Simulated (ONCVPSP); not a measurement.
# Erbium: generating and testing an ONCV potential

Task: generate the file, and judge it by its errors in other configurations, its logarithmic derivatives, its ghosts and its cutoff.

The numbers are computed with ONCVPSP 4.0.1 (LDA (Perdew-Wang 92), scalar-relativistic, spin-unpolarised reference atom).

### 1 The design

Typed settings, in words:

```
element                 : erbium (Er, Z = 68)
type                    : optimised norm-conserving Vanderbilt (ONCV)
frozen core             : [Xe] 4f11
valence charge          : 3
reference configuration : 5d1 6s2
partial waves           : 6s: rc 3.10 bohr, ncon 3, nbas 6, qcut 1.6 1/bohr, 1 projector; p scattering state at 0.18 Ha: rc 2.70 bohr, ncon 3, nbas 6, qcut 3 1/bohr, 2 projectors, debl 3.9 Ha; 5d: rc 3.00 bohr, ncon 5, nbas 9, qcut 5.5 1/bohr, 2 projectors, debl 3 Ha
local potential         : polynomial inside 2.65 bohr (lpopt 5, dvloc0 0 Ha)
core correction         : Teter function, fcfact 2.75, rcfact 1.55
```

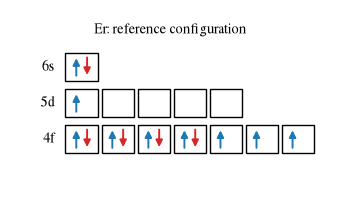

The outer shells as boxes. The arrows follow Hund's rule for the drawing; the calculation itself is spin-unpolarised.

The nodes and maxima of the atom's own shells, from an earlier all-electron run, set the scale for the radii.

All-electron outer shells of the reference configuration (LDA (PZ), scalar-relativistic, ld1.x):

| shell | level (eV) | outermost node (bohr) | outermost maximum (bohr) |
| --- | --- | --- | --- |
| 4f | -9.67 | – | 0.51 |
| 6s | -4.56 | 1.49 | 3.14 |
| 5d | -2.26 | 0.73 | 1.90 |
| 6p | -1.39 | 1.81 | 4.40 |

### 2 Generating the potential

Contents of Er.dat:

```
# ATOM AND REFERENCE CONFIGURATION
# atsym  z   nc   nv     iexc    psfile
  Er 68.00   12    2  -001012      upf
#
#   n    l    f
    1    0    2.00
    2    0    2.00
    2    1    6.00
    3    0    2.00
    3    1    6.00
    3    2   10.00
    4    0    2.00
    4    1    6.00
    4    2   10.00
    4    3   11.00
    5    0    2.00
    5    1    6.00
    5    2    1.00
    6    0    2.00
#
# PSEUDOPOTENTIAL AND OPTIMIZATION
# lmax
    2
#
#   l,   rc,      ep,       ncon, nbas, qcut
    0    3.10    0.00    3    6    1.60
    1    2.70    0.18    3    6    3.00
    2    3.00    0.00    5    9    5.50
#
# LOCAL POTENTIAL
# lloc, lpopt,  rc(5),   dvloc0
    4    5    2.65    0.00
#
# VANDERBILT-KLEINMAN-BYLANDER PROJECTORs
# l, nproj, debl
    0    1    1.20
    1    2    3.90
    2    2    3.00
#
# MODEL CORE CHARGE
# icmod, fcfact, rcfact
    3    2.75    1.55
#
# LOG DERIVATIVE ANALYSIS
# epsh1, epsh2, depsh
   -2.00    5.00    0.02
#
# OUTPUT GRID
# rlmax, drl
    6.00    0.01
#
# TEST CONFIGURATIONS
# ncnf
    4
# nvcnf
#   n    l    f
    2
    5    2    1.00
    6    0    1.00
#
    2
    5    2    1.00
    6    0    0.00
#
    2
    5    2    1.00
    6    0    1.50
#
    3
    5    2    1.00
    6    0    0.00
    6    1    2.00
#
```

Launch:

```console
$ oncvpsp.x < Er.dat > Er.out
```

Output in Er.out (without the consistency checks and plot data):

```text
ONCVPSP  (Optimized Norm-Conservinng Vanderbilt PSeudopotential)
scalar-relativistic version 4.0.1

#   n    l    f        energy (Ha)
    1    0    2.00    -2.1069170E+03
    2    0    2.00    -3.5421584E+02
    2    1    6.00    -3.1343710E+02
    3    0    2.00    -7.9576965E+01
    3    1    6.00    -6.7174332E+01
    3    2   10.00    -5.1620341E+01
    4    0    2.00    -1.5896676E+01
    4    1    6.00    -1.1810883E+01
    4    2   10.00    -6.3372516E+00
    4    3   11.00    -3.5564239E-01
    5    0    2.00    -2.0636563E+00
    5    1    6.00    -1.0979233E+00
    5    2    1.00    -8.2803709E-02
    6    0    2.00    -1.6746947E-01

Reference configufation results
  iterations    36
  all-electron total energy (Ha)   -1.30779325D+04

Begin loop to  construct optimized pseudo wave functions
and semi-local pseudopoentials for all angular momenta

Calculating optimized projector #   1

 for l=   0

    Fraction of norm inside rc  0.348862
    Optimizing pswf for qcut=   1.60 a_B^-1,  ecut=   1.28 Ha
    Residual kinetic energy error=  6.21D-03 Ha

    Energy error per electron        Cutoff
         Ha          eV             Ha
         0.01000     0.27211        1.01
         0.00100     0.02721        5.06
         0.00010     0.00272        9.64
         0.00001     0.00027       19.79

   Wellstate for l =  1  n =  7
     eigenvalue =   0.1800
     asymptotic potential =   0.6800
     half-point radius = 12.0076

   Wellstate for l =  1  n =  9
     eigenvalue =   4.0800
     asymptotic potential =   4.5800
     half-point radius =  4.5578

Calculating optimized projector #   1

 for l=   1

    Fraction of norm inside rc  0.069111
    Optimizing pswf for qcut=   3.01 a_B^-1,  ecut=   4.52 Ha
    Residual kinetic energy error=  6.04D-04 Ha

    Energy error per electron        Cutoff
         Ha          eV             Ha
         0.01000     0.27211        0.68
         0.00100     0.02721        3.54
         0.00010     0.00272       15.14
         0.00001     0.00027       33.13

Calculating optimized projector #   2

 for l=   1

    Fraction of norm inside rc  0.147264
    Optimizing pswf for qcut=   3.01 a_B^-1,  ecut=   4.52 Ha
    Residual kinetic energy error=  1.37D-01 Ha

    Energy error per electron        Cutoff
         Ha          eV             Ha
         0.01000     0.27211       10.04
         0.00100     0.02721       22.32
         0.00010     0.00272       50.48

   Wellstate for l =  2  n =  8
     eigenvalue =   2.9172
     asymptotic potential =   3.4172
     half-point radius =  4.7208

Calculating optimized projector #   1

 for l=   2

    Fraction of norm inside rc  0.638488
    Optimizing pswf for qcut=   5.50 a_B^-1,  ecut=  15.14 Ha
    Residual kinetic energy error=  8.61D-08 Ha

    Energy error per electron        Cutoff
         Ha          eV             Ha
         0.01000     0.27211        6.50
         0.00100     0.02721        8.92
         0.00010     0.00272       10.91
         0.00001     0.00027       12.63

Calculating optimized projector #   2

 for l=   2

    Fraction of norm inside rc  0.221640
    Optimizing pswf for qcut=   5.50 a_B^-1,  ecut=  15.14 Ha
    Residual kinetic energy error=  6.95D-06 Ha

    Energy error per electron        Cutoff
         Ha          eV             Ha
         0.01000     0.27211        9.88
         0.00100     0.02721       12.09
         0.00010     0.00272       13.57
         0.00001     0.00027       14.92

Construct Vanderbilt / Kleinmman-Bylander projectors

B matrix Hermiticity error, ll=   1
   1   2   -1.0005E-04

  Orthonormal projector coefficients  3.6169E+00  9.8870E-01

B matrix Hermiticity error, ll=   2
   1   2    1.1884E-04

  Orthonormal projector coefficients -1.0044E+00 -2.3642E-01

Model core correction analysis
  based on d2Exc/dn_idn_j

d2excae - all-electron derivatives

   -1.646191D-02   -1.580018D-02
   -1.579608D-02   -2.320153D-02

d2excps - pseudofunction derivatives with no core correction

   -4.556085D-02   -2.480179D-02
   -2.481154D-02   -2.736929D-02

rms 2nd derivative error    1.601894E-02

rmatch, rhocmatch    2.5128    0.1343

Teter function model core charge with specified parameters

d2excps - pseudofunction derivatives with core correction

   -2.902753D-02   -1.824870D-02
   -1.824760D-02   -2.230432D-02

rms 2nd derivative error    6.532708E-03

Pseudoatom total energy   -1.505072

Diagnostic tests using Vanderbilt-Kleinman-Bylander pseudopotentials
  1 or more projectors used as specified by nproj input data

   l    rcore       rmatch      e in        delta e   norm test  slope test

   0   3.1166450   3.2112730  -0.1674695   0.0000232   0.9998433   1.0035216

   1   2.7160251   2.7984895   0.1800000  -0.0002879   0.9999472   0.9999472
   1   2.7160251   2.7984895   4.0800000  -0.0007552   1.0007012   1.0007012

   2   3.0067647   3.0980566  -0.0828037  -0.0000001   1.0000301   1.0000308
   2   3.0067647   3.0980566   2.9171963   0.0000037   1.0000530   1.0000530

 Testing for bound ghosts
   n   l    E NL Schr. Eq   E Basis Diag.   E Cutoff

   1   0       -0.167446       -0.166137      7.77

   2   1       -0.051949       -0.027894     20.49

   3   2       -0.082804       -0.081717     49.00

 Testing for highly-localized positive-energy ghosts
       l    <radius>/rc     E Basis Diag.   E Cutoff

       1        0.348115        4.023665     20.49  WARNING - GHOST(+)

Test configuration 0

   n   l     f        eae           eps        diff
   1   0  2.0000-2106.91699372
   2   0  2.0000 -354.21583955
   2   1  6.0000 -313.43709758
   3   0  2.0000  -79.57696485
   3   1  6.0000  -67.17433201
   3   2 10.0000  -51.62034100
   4   0  2.0000  -15.89667582
   4   1  6.0000  -11.81088280
   4   2 10.0000   -6.33725157
   4   3 11.0000   -0.35564239
   5   0  2.0000   -2.06365633
   5   1  6.0000   -1.09792335
   5   2  1.0000   -0.08280371   -0.08280384   -1.31D-07
   6   0  2.0000   -0.16746947   -0.16744628    2.32D-05

    Total energies and differences
      AE_ref= -1.30779325D+04  AE_tst= -1.30779325D+04  dif=  0.00D+00
      PS_ref= -1.50507222D+00  PS_tst= -1.50507222D+00  dif=  0.00D+00
      PSP excitation error=  0.00D+00

Test configuration 1

psatom: WARNING lschvkbb convergence error n,l,iter=   3   2  38
ea(ii),et,emin,emax -2.292421E-01 -2.063179E-01 -2.063179E-01 -2.063179E-01
run_config: WARNING for fully non-local PS atom, stg. 1
 WARNING no output for configuration 2

Test configuration 2

psatom: WARNING lschvkbb convergence error n,l,iter=   1   0  20
ea(ii),et,emin,emax -2.945663E-01 -3.240229E-01 -3.240229E-01 -3.240229E-01
run_config: WARNING for fully non-local PS atom, stg. 1
 WARNING no output for configuration 3

Test configuration 3

psatom: WARNING lschvkbb convergence error n,l,iter=   1   0  30
ea(ii),et,emin,emax -2.661817E-01 -2.927999E-01 -2.927999E-01 -2.927999E-01
run_config: WARNING for fully non-local PS atom, stg. 2
 WARNING no output for configuration 4

Test configuration 4

psatom: WARNING lschvkbb convergence error n,l,iter=   1   0  20
ea(ii),et,emin,emax -2.945663E-01 -3.240229E-01 -3.240229E-01 -3.240229E-01
run_config: WARNING for fully non-local PS atom, stg. 1
 WARNING no output for configuration 5
```

It took 5.4 s on 1 thread, shared host.

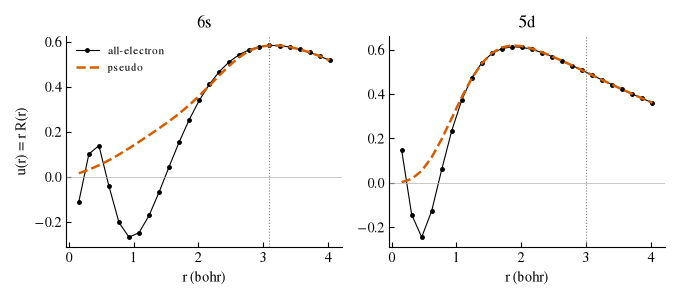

Bound waves of the atom and their pseudo partners (6s, 5d), with the matching radii dotted. The curves join 26 sampled radii, too few to resolve the innermost nodes.

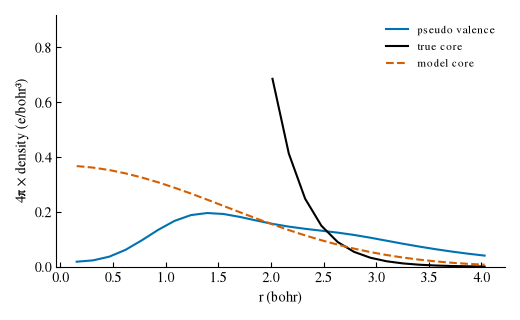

Valence density, true core and model core. The true core is left out near the nucleus, where the program caps it.

### 3 Transferability, from the output's test configurations

4 tests gave no usable energy difference (5d1 6s1; 5d1 6s0; 5d1 6s1.5; 5d1 6s0 6p2).

### 4 Logarithmic derivatives

Taken from the files of the generation run. The phase is arctan(r·R′/R) of the radial function R, unwrapped, with energies in Ha. A pole is an energy at which the radial function vanishes at the test radius. The pseudo phase is shifted by a multiple of π to meet the all-electron one at the reference energy. Levels narrower than the energy grid can be missing from the poles. The last column is the largest difference on the grid between −0.5 and +0.5 Ha.

| channel | radius (bohr) | reference (Ha) | poles AE | poles PS | window around the reference with phases within 0.05 rad (Ha) | largest difference near zero (rad) |
| --- | --- | --- | --- | --- | --- | --- |
| s | 3.15 | -0.17 | 0.69, 3.94 | 0.75, 2.98 | -0.3 to 1.5 | 0.054 |
| p | 2.75 | 0.18 | -1.02, 2.09 | 1.64, 4.02 | -0.3 to 0.4 | 0.059 |
| d | 3.04 | -0.08 | 0.20, 2.57 | 0.20, 2.57 | the whole range | 0.000 |

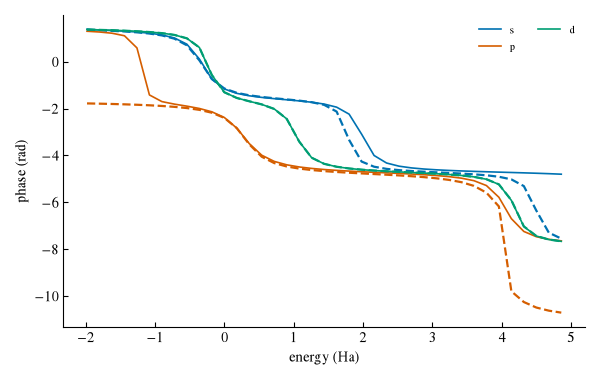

Phases by channel: all-electron solid, pseudo dashed.

### 5 Plane-wave cutoff and ghosts

From the same output: the cutoffs (Ha) at which the residual kinetic energy of the hardest occupied pseudo-wave falls to 1 and 0.1 mHa per electron are 8.9 Ha and 11 Ha.

The program's own ghost test: no bound ghost flagged; GHOST(+) flagged for p at 109.5 eV.

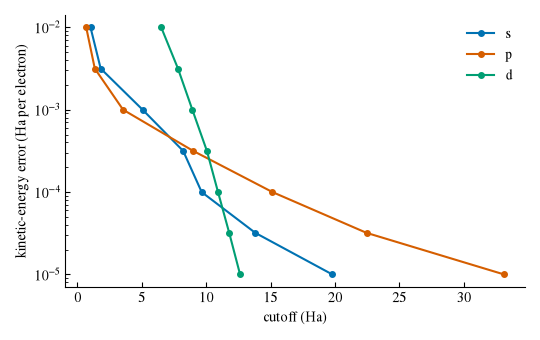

Convergence profile of the first projector's wave in each channel.

### 6 Summary of results

| quantity | value |
| --- | --- |
| cutoffs for 1 and 0.1 mHa per electron, occupied waves | 8.9 Ha and 11 Ha |
| bound ghosts | none found |
| GHOST(+) flags | p at 109 eV |
| configuration tests | no usable energy difference |
| largest phase difference near zero energy, channels read | 0.059 rad |
| rms error of d²Exc/dn², without and with the model core | 16.02 and 6.53 mHa |

**Reading.** Of the tests 4 gave no usable energy difference, which is a warning in itself. It counts as soft on the atom at that tolerance, with 8.9 Ha needed at the looser tolerance. At the looser tolerance the 5d wave is the slowest; 6s needs 5 Ha. The program's ghost test flags no bound state. Of the channels read, p scatters worst near zero energy, by up to 0.06 rad. The program also flags highly localised states, GHOST(+) (p). All of this concerns the isolated atom, not yet a solid.
